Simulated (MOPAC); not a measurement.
# C2H8Si (SMILES CC[SiH3]): PM6-DH+

What is the adiabatic ionisation energy of C2H8Si at PM6-DH+? 

The calculation is run with MOPAC 23.2.5.

6 further runs of the same task are left out: 6 set aside as unsound or not needed.

## 1. The molecule

C2H8Si has 11 atoms, charge 0, and is taken as a singlet. As SMILES, `CC[SiH3]`. All atoms were displaced at random from a relaxed shape. The run starts from this shape.

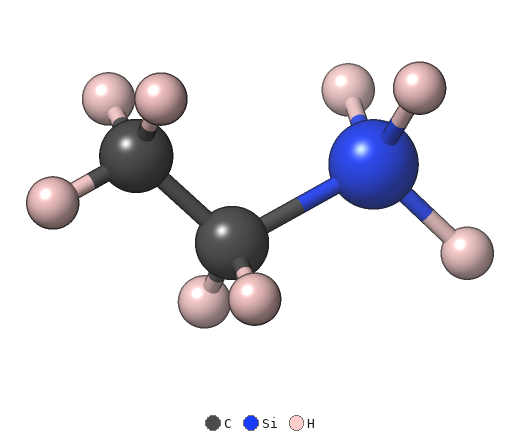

Viewed from a chosen angle; carbon dark grey, silicon blue, hydrogen pink.

## 2. A geometry optimisation at PM6-DH+

Input file mol.mop:

```
PM6-DH+ PRECISE BONDS DISP CYCLES=300 GNORM=0.05 AUX(PRECISION=9) THREADS=1
C2H8Si

C     -0.801690     1.053777    -0.406713
C     -0.562340    -0.411915    -0.199448
Si     1.153996    -0.739821     0.547120
H     -1.813508     1.239959    -0.855451
H     -0.100771     1.520737    -1.106354
H     -0.774013     1.616903     0.515571
H     -0.634227    -0.967949    -1.129960
H     -1.285089    -0.839580     0.461202
H      1.292338    -0.076256     1.847404
H      2.200164    -0.225681    -0.369704
H      1.370257    -2.209178     0.733779
```

The run is started by

```
$ mopac mol.mop
```

mol.out:

```text
MOPAC v23.2.5
PM6-DH+ CALCULATION RESULTS

 *  PM6-DH+    - CORRECT DISPERSION AND HYDROGEN BOND TERMS USING PM6-DH+
 *  PRECISE    - TIGHTER CRITERIA TO BE USED
 *  THREADS=1  - MULTI-THREADING NOT USED
 *  CYCLES=    - DO A MAXIMUM OF 300 STEPS
 *  GNORM      - EXIT WHEN GRADIENT NORM DROPS BELOW 0.050
 *  AUX        - OUTPUT AUXILIARY INFORMATION
 *  DISP       - PRINT DISPERSION AND HYDROGEN BOND ENERGIES
 *  BONDS      - FINAL BOND-ORDER MATRIX TO BE PRINTED
PM6-DH+ PRECISE BONDS DISP CYCLES=300 GNORM=0.05 AUX(PRECISION=9) THREADS=1
 C2H8Si

   ATOM   CHEMICAL          X               Y               Z
  NUMBER   SYMBOL      (ANGSTROMS)     (ANGSTROMS)     (ANGSTROMS)

     1       C         -0.80169000  *   1.05377700  *  -0.40671300  *
     2       C         -0.56234000  *  -0.41191500  *  -0.19944800  *
     3      Si          1.15399600  *  -0.73982100  *   0.54712000  *
     4       H         -1.81350800  *   1.23995900  *  -0.85545100  *
     5       H         -0.10077100  *   1.52073700  *  -1.10635400  *
     6       H         -0.77401300  *   1.61690300  *   0.51557100  *
     7       H         -0.63422700  *  -0.96794900  *  -1.12996000  *
     8       H         -1.28508900  *  -0.83958000  *   0.46120200  *
     9       H          1.29233800  *  -0.07625600  *   1.84740400  *
    10       H          2.20016400  *  -0.22568100  *  -0.36970400  *
    11       H          1.37025700  *  -2.20917800  *   0.73377900  *

          CARTESIAN COORDINATES

    NO.       ATOM           X           Y           Z

     1         C         -0.8017      1.0538     -0.4067
     2         C         -0.5623     -0.4119     -0.1994
     3        Si          1.1540     -0.7398      0.5471
     4         H         -1.8135      1.2400     -0.8555
     5         H         -0.1008      1.5207     -1.1064
     6         H         -0.7740      1.6169      0.5156
     7         H         -0.6342     -0.9679     -1.1300
     8         H         -1.2851     -0.8396      0.4612
     9         H          1.2923     -0.0763      1.8474
    10         H          2.2002     -0.2257     -0.3697
    11         H          1.3703     -2.2092      0.7338

 "Third-Generation Hydrogen-Bonding Corrections for Semiempirical QM Methods and Force Fields"

           Empirical Formula: C2 H8 Si  =    11 atoms

      MOLECULAR POINT GROUP   :   Cs

      RHF CALCULATION, NO. OF DOUBLY OCCUPIED LEVELS = 10

          Geometry optimization using EF

          *********************************************
          *                                           *
          *                 WARNING                   *
          *                                           *
          *********************************************

          Dispersion parameters missing for Silicon

          *********************************************
          *                                           *
          *              END OF WARNING               *
          *                                           *
          *********************************************

          DIAGONAL MATRIX USED AS START HESSIAN

 CYCLE:     1 TIME:   0.008 TIME LEFT:  2.00D  GRAD.:    60.891 HEAT: -11.59296
 CYCLE:     2 TIME:   0.000 TIME LEFT:  2.00D  GRAD.:    35.930 HEAT: -12.77957
 CYCLE:     3 TIME:   0.008 TIME LEFT:  2.00D  GRAD.:    17.557 HEAT: -13.16071
 CYCLE:     4 TIME:   0.000 TIME LEFT:  2.00D  GRAD.:    17.235 HEAT: -13.23126
 CYCLE:     5 TIME:   0.000 TIME LEFT:  2.00D  GRAD.:    10.401 HEAT: -13.32499
 CYCLE:     6 TIME:   0.008 TIME LEFT:  2.00D  GRAD.:     5.143 HEAT: -13.37297
 CYCLE:     7 TIME:   0.000 TIME LEFT:  2.00D  GRAD.:     3.963 HEAT: -13.39866
 CYCLE:     8 TIME:   0.008 TIME LEFT:  2.00D  GRAD.:     3.872 HEAT: -13.42218
 CYCLE:     9 TIME:   0.000 TIME LEFT:  2.00D  GRAD.:     3.529 HEAT: -13.43003
 CYCLE:    10 TIME:   0.000 TIME LEFT:  2.00D  GRAD.:     2.924 HEAT: -13.43366
 CYCLE:    11 TIME:   0.008 TIME LEFT:  2.00D  GRAD.:     1.686 HEAT: -13.43789
 CYCLE:    12 TIME:   0.000 TIME LEFT:  2.00D  GRAD.:     1.536 HEAT: -13.44101
 CYCLE:    13 TIME:   0.000 TIME LEFT:  2.00D  GRAD.:     1.126 HEAT: -13.44427
 CYCLE:    14 TIME:   0.008 TIME LEFT:  2.00D  GRAD.:     0.899 HEAT: -13.44741
 CYCLE:    15 TIME:   0.000 TIME LEFT:  2.00D  GRAD.:     0.995 HEAT: -13.44878
 CYCLE:    16 TIME:   0.000 TIME LEFT:  2.00D  GRAD.:     1.019 HEAT: -13.45171
 CYCLE:    17 TIME:   0.008 TIME LEFT:  2.00D  GRAD.:     0.875 HEAT: -13.45361
 CYCLE:    18 TIME:   0.000 TIME LEFT:  2.00D  GRAD.:     0.792 HEAT: -13.45563
 CYCLE:    19 TIME:   0.000 TIME LEFT:  2.00D  GRAD.:     0.874 HEAT: -13.45793
 CYCLE:    20 TIME:   0.008 TIME LEFT:  2.00D  GRAD.:     0.814 HEAT: -13.46011
 CYCLE:    21 TIME:   0.000 TIME LEFT:  2.00D  GRAD.:     0.474 HEAT: -13.46145
 CYCLE:    22 TIME:   0.000 TIME LEFT:  2.00D  GRAD.:     0.354 HEAT: -13.46179
 CYCLE:    23 TIME:   0.008 TIME LEFT:  2.00D  GRAD.:     0.366 HEAT: -13.46217
 CYCLE:    24 TIME:   0.000 TIME LEFT:  2.00D  GRAD.:     0.255 HEAT: -13.46230
 CYCLE:    25 TIME:   0.000 TIME LEFT:  2.00D  GRAD.:     0.261 HEAT: -13.46247
 CYCLE:    26 TIME:   0.008 TIME LEFT:  2.00D  GRAD.:     0.170 HEAT: -13.46253
 CYCLE:    27 TIME:   0.000 TIME LEFT:  2.00D  GRAD.:     0.116 HEAT: -13.46260
 CYCLE:    28 TIME:   0.000 TIME LEFT:  2.00D  GRAD.:     0.086 HEAT: -13.46263
 CYCLE:    29 TIME:   0.008 TIME LEFT:  2.00D  GRAD.:     0.086 HEAT: -13.46265
 CYCLE:    30 TIME:   0.000 TIME LEFT:  2.00D  GRAD.:     0.074 HEAT: -13.46266
 CYCLE:    31 TIME:   0.000 TIME LEFT:  2.00D  GRAD.:     0.111 HEAT: -13.46272
 CYCLE:    32 TIME:   0.008 TIME LEFT:  2.00D  GRAD.:     0.107 HEAT: -13.46275
 CYCLE:    33 TIME:   0.000 TIME LEFT:  2.00D  GRAD.:     0.120 HEAT: -13.46280
 CYCLE:    34 TIME:   0.000 TIME LEFT:  2.00D  GRAD.:     0.109 HEAT: -13.46282
 CYCLE:    35 TIME:   0.008 TIME LEFT:  2.00D  GRAD.:     0.105 HEAT: -13.46286
 CYCLE:    36 TIME:   0.000 TIME LEFT:  2.00D  GRAD.:     0.095 HEAT: -13.46289
 CYCLE:    37 TIME:   0.000 TIME LEFT:  2.00D  GRAD.:     0.081 HEAT: -13.46295
 CYCLE:    38 TIME:   0.008 TIME LEFT:  2.00D  GRAD.:     0.069 HEAT: -13.46299
 CYCLE:    39 TIME:   0.000 TIME LEFT:  2.00D  GRAD.:     0.084 HEAT: -13.46301
 CYCLE:    40 TIME:   0.000 TIME LEFT:  2.00D  GRAD.:     0.071 HEAT: -13.46303
 CYCLE:    41 TIME:   0.008 TIME LEFT:  2.00D  GRAD.:     0.046 HEAT: -13.46304

     GRADIENT =  0.04578 IS LESS THAN CUTOFF =  0.05000

 -------------------------------------------------------------------------------
 PM6-DH+ PRECISE BONDS DISP CYCLES=300 GNORM=0.05 AUX(PRECISION=9) THREADS=1
 C2H8Si

     GEOMETRY OPTIMISED USING EIGENVECTOR FOLLOWING (EF).
     SCF FIELD WAS ACHIEVED

                              PM6-DH+ CALCULATION

          FINAL HEAT OF FORMATION =        -13.46304 KCAL/MOL =     -56.32938 KJ/MOL

          TOTAL ENERGY            =      -9846.31033 KCAL/MOL = ELECTRONIC ENERGY + CORE-CORE REPULSION
          ENERGY OF ATOMS         =       9833.09053 KCAL/MOL
                              SUM =        -13.21980 KCAL/MOL
          DISPERSION ENERGY       =         -0.24325 KCAL/MOL
                              SUM =        -13.46304 KCAL/MOL = FINAL HEAT OF FORMATION

          TOTAL ENERGY            =       -426.97643 EV
          ELECTRONIC ENERGY       =      -1448.13956 EV
          CORE-CORE REPULSION     =       1021.16313 EV
          COSMO AREA              =        114.21 SQUARE ANGSTROMS
          COSMO VOLUME            =        103.37 CUBIC ANGSTROMS

          GRADIENT NORM           =          0.04578          =       0.01380 PER ATOM
          IONIZATION POTENTIAL    =         10.360362 EV
          HOMO LUMO ENERGIES (EV) =        -10.360  0.614
          NO. OF FILLED LEVELS    =         10
          MOLECULAR WEIGHT        =         60.1707         POINT GROUP:  Cs

          MOLECULAR DIMENSIONS (Angstroms)

            Atom       Atom       Distance
            H    11    H     4     4.89912
            H     8    H    10     3.32657
            H     9    H     7     3.24837

          SCF CALCULATIONS        =         45

          WALL-CLOCK TIME         =      0.125 SECONDS
          COMPUTATION TIME        =      0.085 SECONDS

   ATOM   CHEMICAL          X               Y               Z
  NUMBER   SYMBOL      (ANGSTROMS)     (ANGSTROMS)     (ANGSTROMS)

     1       C         -0.82291530  *   1.06920845  *  -0.41923827  *
     2       C         -0.53186625  *  -0.41047996  *  -0.18667217  *
     3      Si          1.16057663  *  -0.74222183  *   0.54421697  *
     4       H         -1.82652883  *   1.20439773  *  -0.84533739  *
     5       H         -0.11495655  *   1.52836156  *  -1.12281689  *
     6       H         -0.79203903  *   1.65232965  *   0.51139794  *
     7       H         -0.63964644  *  -0.96793555  *  -1.14638331  *
     8       H         -1.31678397  *  -0.84634888  *   0.47458879  *
     9       H          1.31232649  *  -0.10133929  *   1.87117247  *
    10       H          2.23906256  *  -0.25031430  *  -0.34428123  *
    11       H          1.32705276  *  -2.20574695  *   0.71260610  *

                             CARTESIAN COORDINATES

   1    C       -0.822915303     1.069208449    -0.419238268
   2    C       -0.531866248    -0.410479961    -0.186672174
   3   Si        1.160576631    -0.742221833     0.544216968
   4    H       -1.826528829     1.204397732    -0.845337387
   5    H       -0.114956545     1.528361557    -1.122816885
   6    H       -0.792039030     1.652329647     0.511397944
   7    H       -0.639646437    -0.967935551    -1.146383315
   8    H       -1.316783968    -0.846348877     0.474588792
   9    H        1.312326490    -0.101339287     1.871172467
  10    H        2.239062564    -0.250314304    -0.344281234
  11    H        1.327052763    -2.205746949     0.712606097

           Empirical Formula: C2 H8 Si  =    11 atoms

      MOLECULAR POINT GROUP   :   Cs

                  EIGENVALUES
 -27.05174 -21.59186 -17.96290 -15.12478 -14.23034 -13.02072 -12.02971 -11.26435
 -11.17998 -10.36036   0.61356   1.22217   1.26107   1.86812   1.95822   2.96459
   4.40952   4.71224   4.79105   4.79768   5.58859   5.90499   6.11859   6.69131
   6.84315

              NET ATOMIC CHARGES AND DIPOLE CONTRIBUTIONS

  ATOM NO.   TYPE          CHARGE      No. of ELECS.   s-Pop       p-Pop       d-Pop
    1          C          -0.380591        4.3806     1.06886     3.31174
    2          C          -0.582354        4.5824     1.08359     3.49876
    3         Si           0.215288        3.7847     1.21020     1.97899     0.59552
    4          H           0.136066        0.8639     0.86393
    5          H           0.139656        0.8603     0.86034
    6          H           0.139661        0.8603     0.86034
    7          H           0.176806        0.8232     0.82319
    8          H           0.176797        0.8232     0.82320
    9          H          -0.007434        1.0074     1.00743
   10          H          -0.007440        1.0074     1.00744
   11          H          -0.006455        1.0065     1.00646
 DIPOLE           X         Y         Z       TOTAL
 POINT-CHG.     0.561    -0.113     0.242     0.621
 HYBRID        -1.135     0.270    -0.493     1.267
 SUM           -0.574     0.157    -0.252     0.647

          ATOMIC ORBITAL ELECTRON POPULATIONS

     Atom    s        px        py        pz      x^2-y^2     xz        z^2       yz        xy
    1  C   1.06886   1.14953   1.00789   1.15432
    2  C   1.08359   1.26713   1.04340   1.18823
    3 Si   1.21020   0.57403   0.70929   0.69566   0.18357   0.14329   0.12523   0.08555   0.05789
    4  H   0.86393
    5  H   0.86034
    6  H   0.86034
    7  H   0.82319
    8  H   0.82320
    9  H   1.00743
   10  H   1.00744
   11  H   1.00646

          BONDING CONTRIBUTION OF EACH M.O.

  2.0452  1.9768  1.7613  1.9396  1.9391  2.0155  1.9844  2.0709  2.0608  1.8699
 -0.3135 -0.1930 -0.1828 -0.1507 -0.1205 -2.0916 -1.7276 -1.7647 -1.7403 -1.7126
 -1.9099 -1.9648 -1.9726 -1.8846 -1.9342

            (VALENCIES)   BOND ORDERS

     1  C     (3.940)     2  C 0.990     4  H 0.974     5  H 0.973     6  H 0.973     3 Si 0.026

     2  C     (3.867)     1  C 0.990     3 Si 0.974     7  H 0.934     8  H 0.934     9  H 0.011    10  H 0.011
                         11  H 0.011

     3 Si     (3.977)     2  C 0.974     9  H 0.972    10  H 0.972    11  H 0.971     7  H 0.027     8  H 0.027
                          1  C 0.026

     4  H     (0.981)     1  C 0.974

     5  H     (0.980)     1  C 0.973

     6  H     (0.980)     1  C 0.973

     7  H     (0.969)     2  C 0.934     3 Si 0.027

     8  H     (0.969)     2  C 0.934     3 Si 0.027

     9  H     (1.000)     3 Si 0.972     2  C 0.011

    10  H     (1.000)     3 Si 0.972     2  C 0.011

    11  H     (1.000)     3 Si 0.971     2  C 0.011

 *                    *
 * JOB ENDED NORMALLY *
 *                    *

 TOTAL JOB TIME:             0.13 SECONDS

 == MOPAC DONE ==
```

Run time: 0.16 s. Hardware: 1 thread of AMD EPYC 9R14 (Zen 4), shared host.

Step by step:

| step | energy from the first frame kept (eV) | largest force (eV/Å) |
| --- | --- | --- |
| 0 | 0.0000 | 1.5715 |
| 2 | -0.0680 | 0.4339 |
| 4 | -0.0751 | 0.2295 |
| 6 | -0.0783 | 0.0779 |
| 8 | -0.0797 | 0.1017 |
| 10 | -0.0800 | 0.0325 |
| 12 | -0.0803 | 0.0290 |
| 14 | -0.0805 | 0.0191 |
| 16 | -0.0807 | 0.0156 |
| 18 | -0.0809 | 0.0226 |
| 20 | -0.0810 | 0.0102 |
| 22 | -0.0811 | 0.0084 |
| 24 | -0.0811 | 0.0070 |
| 26 | -0.0811 | 0.0022 |
| 28 | -0.0811 | 0.0023 |
| 30 | -0.0811 | 0.0028 |
| 32 | -0.0811 | 0.0026 |
| 34 | -0.0811 | 0.0022 |
| 36 | -0.0811 | 0.0016 |
| 38 | -0.0811 | 0.0020 |
| 40 | -0.0811 | 0.0011 |

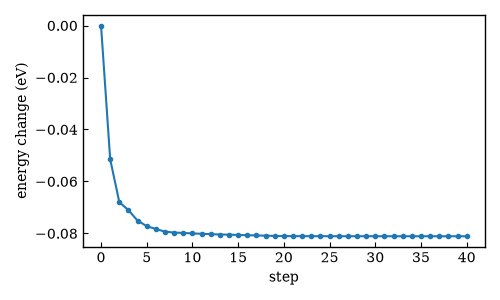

Energy along the run.

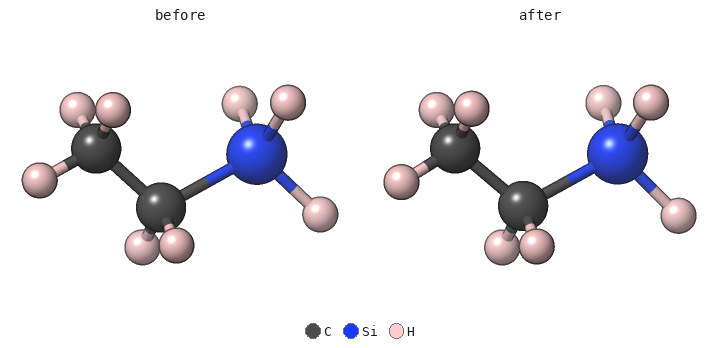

Before and after, at one scale.

After the run. Bond lengths: C1–C2 1.526 Å, C2–Si3 1.873 Å, C1–H4 1.099 Å, C1–H5 1.099 Å, C1–H6 1.099 Å, C2–H7 1.115 Å, C2–H8 1.115 Å, Si3–H9 1.481 Å, Si3–H10 1.481 Å, Si3–H11 1.483 Å. Some angles: C1–C2–Si3 113.8°, C1–C2–H7 109.6°, C1–C2–H8 109.6°, Si3–C2–H7 109.5°, Si3–C2–H8 109.6°, C2–C1–H4 110.7°, C2–C1–H5 112.3°, C2–C1–H6 112.3°, C2–Si3–H9 111.4°, C2–Si3–H10 111.4°.

[end of part 1 of 2]
